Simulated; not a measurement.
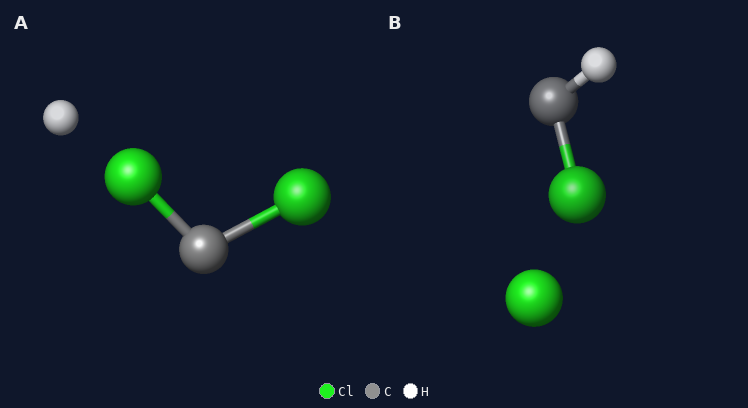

2 stationary structures of one formula. State: charge −1, singlet. Geometries: PBE-D4/def2-SVPD. Electronic energies: PBE-D4/def2-SVPD, without zero-point energy. No frequency run is at hand to confirm each as a minimum.

Which is lowest in energy, and by how much?

B is lowest (C1); A lies 215.4 kJ/mol above it (C1).

Run times: of two timed runs behind this (inputs of 4 atoms), the shorter took 9 s of wall time and the longer 10 s, on 2 threads of Arm Neoverse V2. The hosts were shared with other jobs. The program was a development build.
